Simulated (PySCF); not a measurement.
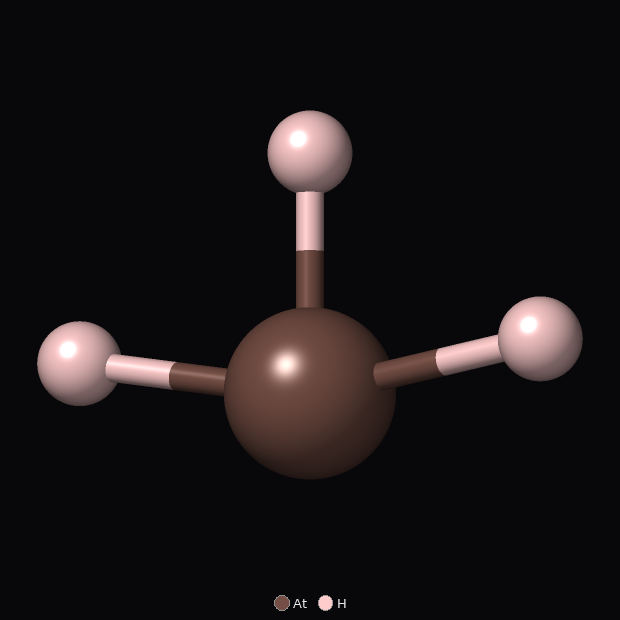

The picture shows a molecular structure as a ball-and-stick model.

The computed structure is the end point of a PBE0/def2-TZVP with core potentials optimisation.

Question: What is the molecular formula?

Answer: H3At, 4 atoms: 3 hydrogen and 1 astatine.

Question: Give the symmetry (Schoenflies symbol).

Answer: C2v.

More results for the same structure follow; atom numbers are the same in all pictures, views and colours differ.

## Geometry

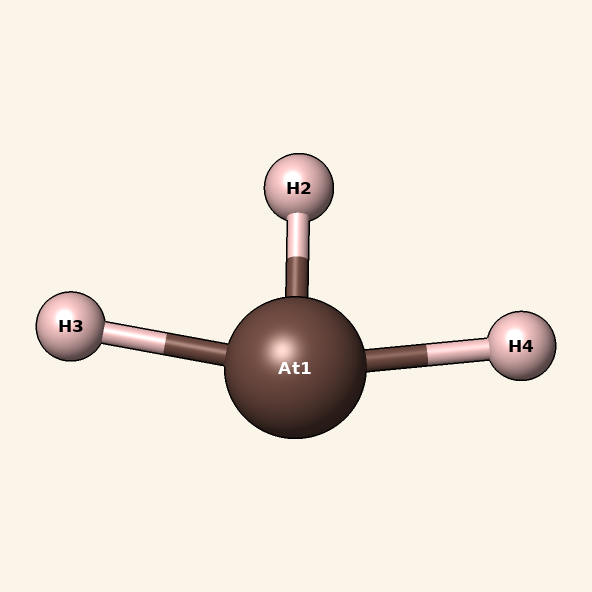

Numbered structure.

Which atoms are bonded, and how long are the bonds?

```json
{"bond": "At1–H2", "length (Å)": "1.707"}
{"bond": "At1–H3", "length (Å)": "1.947"}
{"bond": "At1–H4", "length (Å)": "1.947"}
```

## Thermal motion

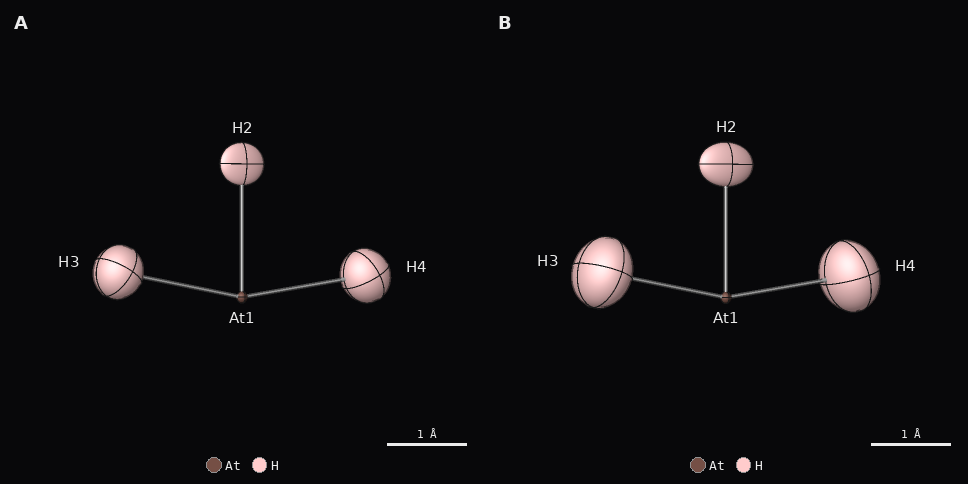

Displacement ellipsoids at the 50 % level, scaled by 2, from the internal vibrations of the free molecule (harmonic, no overall translation or rotation; no half-axis is drawn under 0.075 Å). Vibrations computed with RKS-based PBE0, At def2-TZVP with ECP60, H def2-TZVP; scalar-relativistic core potentials; density fitting (PySCF 2.14.0). One panel is for 200 K, the other for 900 K.

Question: Which panel is for 900 K?

Answer: B.

Question: How much does the mean-square displacement of H3 grow, and why?

Answer: U_eq goes from 0.0120 to 0.0194 Å², a factor of 1.6. The lowest modes (from 728 cm⁻¹) begin to be excited.

## Charges

The questions are on Mulliken charges. Properties computed with RKS-based PBE, At def2-TZVP with ECP60, H def2-TZVP; scalar-relativistic core potentials; density fitting (PySCF 2.14.0).

Give the Mulliken charges atom by atom.

```
atom  value (e)
 At1       0.26
  H2       0.14
  H3      −0.20
  H4      −0.20
```

## Vibrations

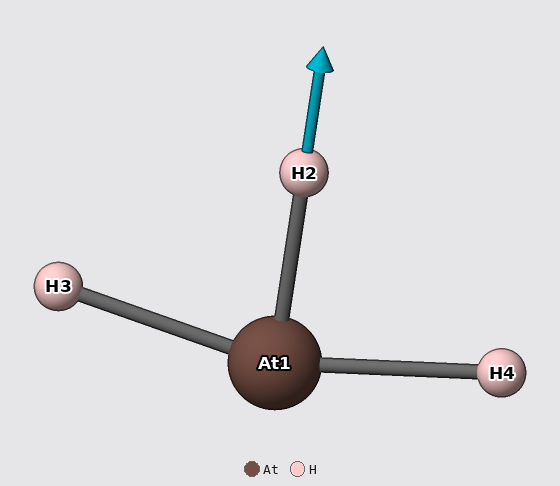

The arrows show one normal mode. Harmonic vibrations computed with RKS-based PBE0, At def2-TZVP with ECP60, H def2-TZVP; scalar-relativistic core potentials; density fitting (PySCF 2.14.0) at a stationary point of the same level.

Question: Describe the motion.

Answer: Mostly At–H stretching.

Question: Estimate its harmonic wavenumber.

Answer: 2094 cm⁻¹, symmetry a1 in C2v, infrared intensity 1.7 km/mol; it is mode 6 of 6 counted from the lowest.

## Levels of theory compared

Program: PySCF 2.14.0.

At this fixed geometry, give dipole (D), HOMO–LUMO gap (eV) at these levels: B3LYP/def2-TZVP with core potentials; PBE/def2-TZVP with core potentials; PBE0/def2-TZVP with core potentials; PBEsol/def2-TZVP with core potentials; TPSSh/def2-TZVP with core potentials; r2SCAN/def2-TZVP with core potentials; wB97X/def2-TZVP with core potentials.

```csv
level,dipole (D),HOMO–LUMO gap (eV)
B3LYP/def2-TZVP with core potentials,0.49,3.98
PBE/def2-TZVP with core potentials,0.46,2.64
PBE0/def2-TZVP with core potentials,0.44,4.40
PBEsol/def2-TZVP with core potentials,0.38,2.60
TPSSh/def2-TZVP with core potentials,0.50,3.64
r2SCAN/def2-TZVP with core potentials,0.44,3.11
wB97X/def2-TZVP with core potentials,0.51,8.43
```

Mulliken values depend strongly on the basis set and can even reverse the polarity of a bond.

Run times: 7 timed runs behind this (inputs of 4 atoms) took 2.7 to 11 s of wall time each (median 3.3 s), on 2 to 4 threads of Arm Neoverse V1 (where recorded). Some hosts were shared, so the times are rough.
